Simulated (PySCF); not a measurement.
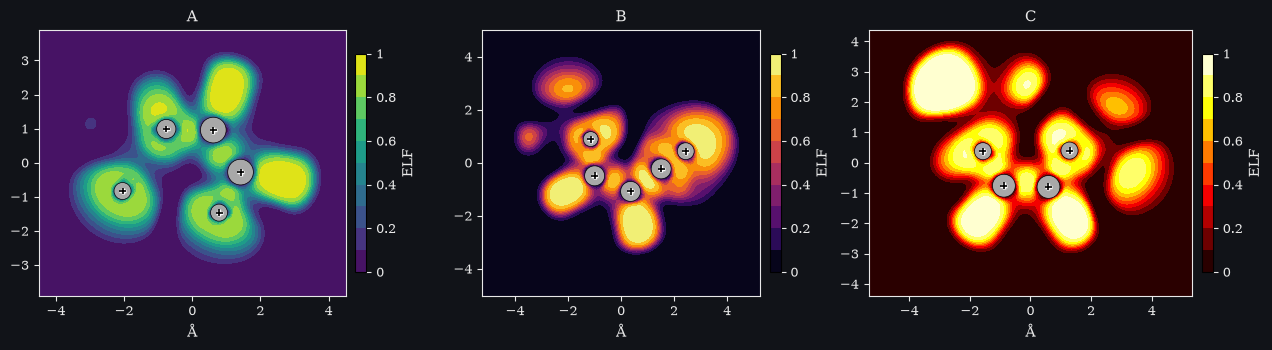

The electron localisation function of 3 systems, each on a plane through atoms (crosses mark nuclei in the plane; grey discs cover the cores).

Method: PySCF 2.14.0, wB97X-D/def2-SVPD, SCF density, gas phase.

System 1: C₃H₃F₃O₂, the plane of atoms O4, C5 and C7. Geometry: GFN2-xTB.

```xyz
11

F     2.0709   -0.6126   -0.7836
C     1.4422   -0.2918    0.3629
F     2.4100   -0.0859    1.2695
O     0.7428    0.8736    0.2151
C    -0.6352    0.8356    0.1544
O    -1.3390   -0.2005    0.7576
C    -1.4020   -0.1454   -0.6243
F    -0.7432   -1.1205   -1.2806
H     0.8343   -1.1525    0.6887
H    -1.0145    1.8418    0.3012
H    -2.3610    0.0608   -1.0868
```

System 2: C₃H₆F₂O₃Si, the plane of atoms O4, C5 and C7. Geometry: GFN2-xTB.

```yaml
atoms:
  - { symbol: F, position_ang: [-2.1059, 1.9409, -0.8270] }
  - { symbol: C, position_ang: [-1.9502, 0.7644, -0.2184] }
  - { symbol: F, position_ang: [-3.1671, 0.1670, -0.2175] }
  - { symbol: O, position_ang: [-1.0498, 0.0323, -0.9338] }
  - { symbol: C, position_ang: [-0.6601, -1.1422, -0.3131] }
  - { symbol: O, position_ang: [0.0405, -1.0202, 0.8871] }
  - { symbol: C, position_ang: [0.7772, -1.4444, -0.2224] }
  - { symbol: O, position_ang: [1.7158, -0.6511, -0.7359] }
  - { symbol: Si, position_ang: [2.0089, 0.9290, -0.3685] }
  - { symbol: H, position_ang: [-1.6576, 0.9300, 0.8345] }
  - { symbol: H, position_ang: [-1.4058, -1.9338, -0.3374] }
  - { symbol: H, position_ang: [1.0732, -2.4919, -0.1990] }
  - { symbol: H, position_ang: [2.1988, 1.0582, 1.0759] }
  - { symbol: H, position_ang: [3.2339, 1.0459, -1.1411] }
  - { symbol: H, position_ang: [0.9438, 1.8240, -0.8111] }
```

System 3: C₄H₃F₂NO₂, the plane of atoms C2, C3 and C5. Geometry: GFN2-xTB.

```xyz
12

N    -2.0069    1.2377    2.0993
C    -1.8273    0.5595    1.1988
C    -1.6160   -0.2668    0.0472
O    -1.1235   -1.5787    0.2457
C    -0.2484   -0.6998   -0.3157
O     0.8274   -0.3178    0.4838
C     1.8433    0.3020   -0.1662
F     2.7953    0.5760    0.7175
F     1.4348    1.4853   -0.6929
H    -2.3660   -0.1632   -0.7346
H     0.0111   -0.8482   -1.3647
H     2.2775   -0.2868   -1.0001
```

Q: Which map belongs to which system?

A: Panel A is system 1, C₃H₃F₃O₂: the plane holds F, O and C. C–F (1.35 Å): the ELF peaks at about 0.85 between the atoms: a shared but strongly polarised pair. Panel B is system 3, C₄H₃F₂NO₂: the plane holds N, C and O. C–N (1.14 Å): the ELF peaks at about 0.85 between the atoms; a short, multiple covalent bond. Panel C is system 2, C₃H₆F₂O₃Si: the plane holds O and C. C–O (1.33 Å): the ELF peaks at about 0.90 between the atoms (a polar covalent bond).

Timing: 3 timed runs behind this (TDDFT wB97X-D/def2-SVPD; inputs of 11 to 15 atoms) took 76 s to 2.5 min of wall time each, on one thread of Arm Neoverse N1. The hosts were shared, so the times are rough.
